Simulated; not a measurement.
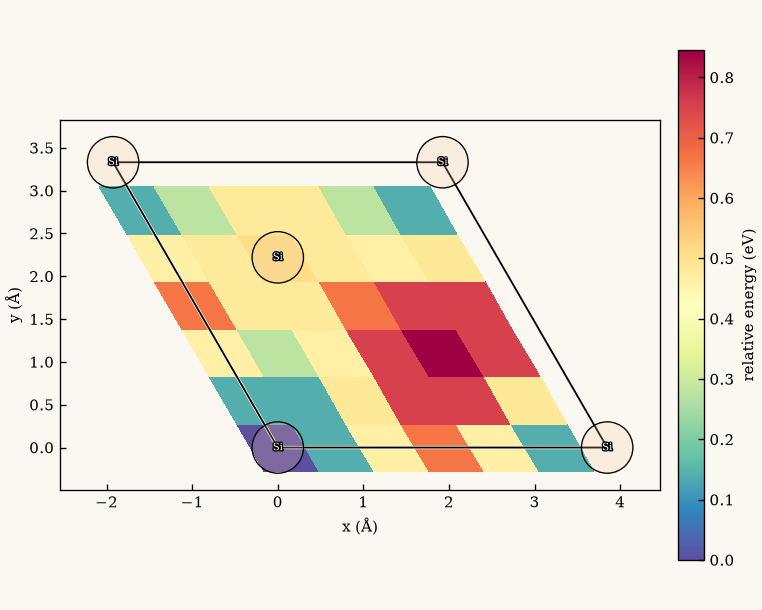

Energy landscape of S on a two-dimensional sheet of Si of the honeycomb type (8 atoms of substrate and one adsorbate in a 2 × 2 cell). S is moved over the surface cell at a fixed height above a rigid substrate; the origin of the map has the adsorbate above Si1; the height is held at 2.50 Å. Places are given modulo a cell vector. The map is drawn in real space over the plane of the surface. Grid: 6 × 6 points; 10 points were computed and 26 follow by symmetry. Places are given in fractions of the 1 × 1 surface cell. Energies are in eV, from the lowest grid point. Energies and slopes of some neighbouring points disagree (a jump in structure or state, or too coarse a mesh). The magnetic moment jumps between some neighbouring points. At a fixed height the lowest place need not be the adsorption site. All numbers below come from an electronic-structure code, DFT PBE+D3(BJ), scalar-relativistic, plane waves, PAW. Settings: cutoff 420 eV, k-mesh 6×6×1, gaussian smearing 0.1 eV, spin-polarised.

In the figure: one coloured cell a grid point, labelled circles for the atoms of the top layer, the outline of one cell of the plane. 

### Summarise what can be read from the map.

The lowest grid point is at the top site over a surface Si atom, (0/6, 0/6) of the cell vectors. The highest grid point, a sixfold hollow, (4/6, 2/6) of the cell vectors, lies 0.85 eV above the lowest. At the lowest point the adsorbate has 1 Si at 2.50 Å as nearest neighbours, at the highest 3 Si at 3.34 Å.

The input of one point:

```yaml
crystal:
  lattice:
    - [7.6950509495, 0.0, 0.0]
    - [-3.8475254748, 6.6641096057, 0.0]
    - [0.0, 0.0, 17.7707979143]
  atoms:
    - { symbol: Si, position: [0.1666666667, 0.3333333333, 0.2515811578] }
    - { symbol: Si, position: [0.1666666667, 0.8333333333, 0.2515811578] }
    - { symbol: Si, position: [0.6666666667, 0.3333333333, 0.2515811578] }
    - { symbol: Si, position: [0.6666666667, 0.8333333333, 0.2515811578] }
    - { symbol: Si, position: [0.3333333333, 0.1666666667, 0.2250883736] }
    - { symbol: Si, position: [0.3333333333, 0.6666666667, 0.2250883736] }
    - { symbol: Si, position: [0.8333333333, 0.1666666667, 0.2250883736] }
    - { symbol: Si, position: [0.8333333333, 0.6666666667, 0.2250883736] }
    - { symbol: S, position: [0.1666666667, 0.3333333333, 0.3922613913], spin: 2.0 }
basis:
  ecutwfc: 420
kpoints:
  mp_grid: { grid: [6, 6, 1] }
hamiltonian:
  xc: pbe
  pseudopotentials: { kind: paw, paw: { folder: soft_1 } }
  dispersion: d3bj
scf:
  occupations: { method: gaussian, width: 0.1 }
output:
  forces: true
  eigenvalues: true
  populations: true
  write_density: true
  write_potential: true
  elf: true
  volumetric_format: npy
magnetization:
  spin_polarized: true
efield:
  axis: 3
  dipole_correction: true
  ramp_width: 0.04
```

Time for the 10 points that were run: 33 min on 1 thread of Arm Neoverse V1 (shared host).
